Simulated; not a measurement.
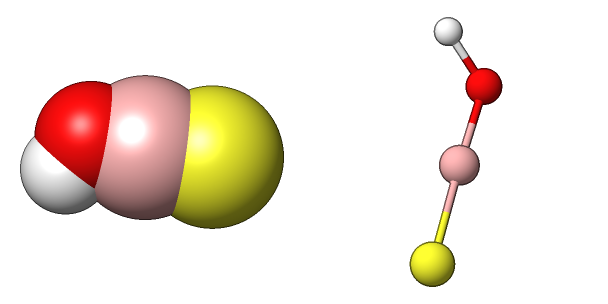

Two views of one molecule. Colours: oxygen red, boron pink, sulfur yellow, hydrogen white.

Computed geometry: PBE0-D4/def2-TZVP optimisation. No frequency run is at hand to confirm it as a minimum.

Identify the structure.

It has 4 atoms: 1 boron, 1 hydrogen, 1 oxygen and 1 sulfur (BHOS). All atoms lie on one plane. Coordination: 1 O bent; 1 B linear.

More results for the same structure follow; atom numbers are the same in all pictures, views and colours differ.

Electronic properties

No frequency run is at hand to confirm it as a minimum. Properties computed with RKS PBE0-D4/def2-TZVPP.

Computed properties:

- HOMO energy (Kohn–Sham orbital): −7.70 eV
- LUMO energy (Kohn–Sham orbital): −0.31 eV
- HOMO–LUMO gap: 7.39 eV

Dipole moment

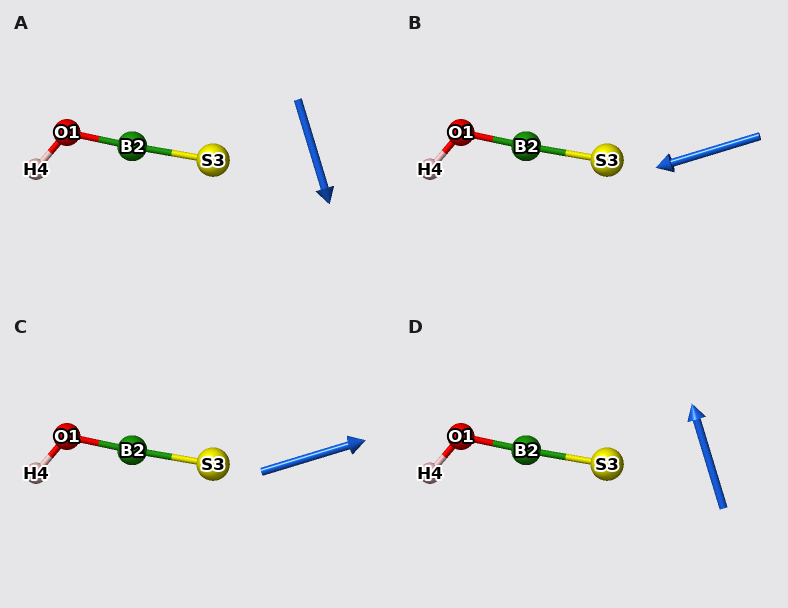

The same molecule four times, each with an arrow. No frequency run is at hand to confirm it as a minimum. Level of theory: RKS PBE0-D4/def2-TZVP.

Which arrow points along the dipole moment, from the negative to the positive end?

B. The dipole moment is 3.30 D; it points from the side of S3 to the side of H4 (the outermost atoms at the two ends).

Charges

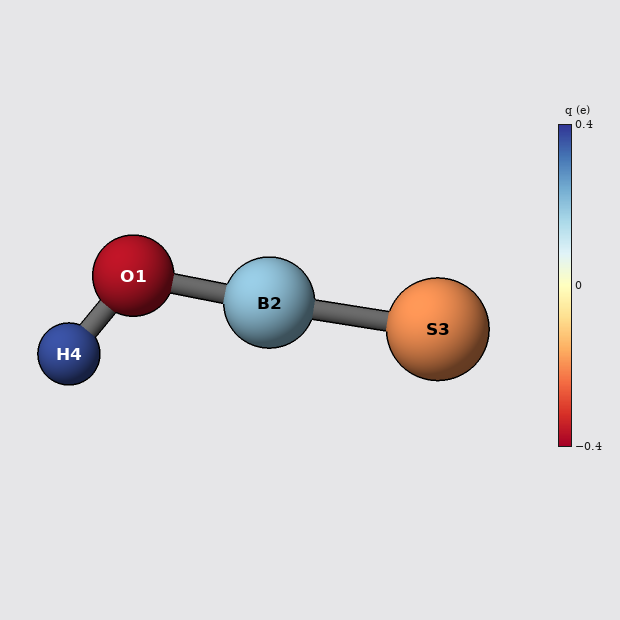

Atoms are coloured by their Mulliken charges. No frequency run is at hand to confirm it as a minimum. Method: RKS PBE0-D4/def2-TZVP.

Which atom carries the highest charge (most positive or least negative)?

H4 (0.36 e).

And the lowest?

O1 (−0.36 e).

Give the Mulliken charges atom by atom.

| atom | value (e) |
| --- | --- |
| O1 | −0.36 |
| B2 | 0.19 |
| S3 | −0.19 |
| H4 | 0.36 |

Mulliken values depend strongly on the basis set and can even reverse the polarity of a bond.

Wall time of the runs with 4 atoms in the input: PBE0-D4/def2-TZVPP, 1.1 s; PBE0-D4/def2-TZVP, 8 s. They ran on 2 threads of Arm Neoverse V1. Launch command: `dft run in.yaml --threads 2 --pin off --events-out ev --progress --plain --max-ram 4352MiB`. The times give a sense of scale, and aren't a controlled comparison. The hosts were shared with other jobs. The program was a development build.
